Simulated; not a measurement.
# TaN/SiC/TaN, plane by plane

A film of SiC between TaN on both sides, with empty space beyond the electrodes. The atoms were relaxed with PBE.

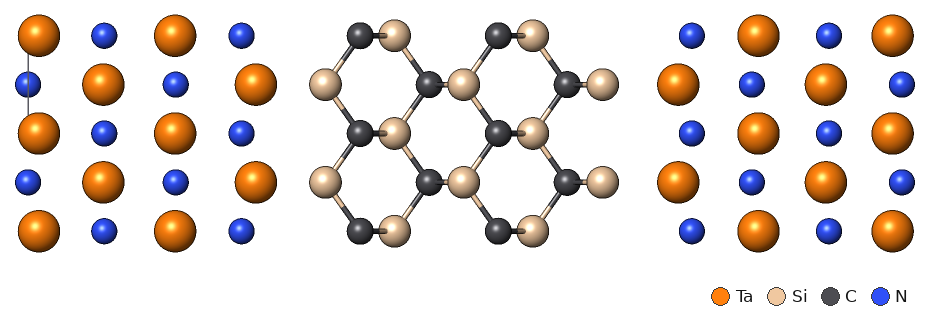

SiC has the zinc-blende structure here. Left to right the picture shows four planes of TaN, nine planes that each hold Si or C, and four planes of TaN. From its first to its last plane the SiC film measures 8.78 Å. Next to it the electrodes' nearest planes stand 2.43 Å away on the left and 2.61 Å on the right. To share one net in the plane, the materials are stretched (+) or compressed (−) along the interface: TaN by −0.9 %.

```
plane         atoms  distance to the next (Å)
    1  1 N and 1 Ta                      2.23
    2  1 N and 1 Ta                      2.27
    3  1 N and 1 Ta                      2.32
    4  1 N and 1 Ta                      2.43
    5          1 Si                      1.10
    6           1 C                      1.09
    7          1 Si                      1.10
    8           1 C                      1.09
    9          1 Si                      1.10
   10           1 C                      1.09
   11          1 Si                      1.09
   12           1 C                      1.12
   13          1 Si                      2.61
   14  1 N and 1 Ta                      2.22
   15  1 N and 1 Ta                      2.29
   16  1 N and 1 Ta                      2.21
   17  1 N and 1 Ta
```

Run time: 4.8 min on 4 threads of Arm Neoverse V1, shared host (relaxation of atoms, PBE, Ta8Si5C4N8, 25 atoms, k-mesh 8×8×1, cutoff 420 eV).
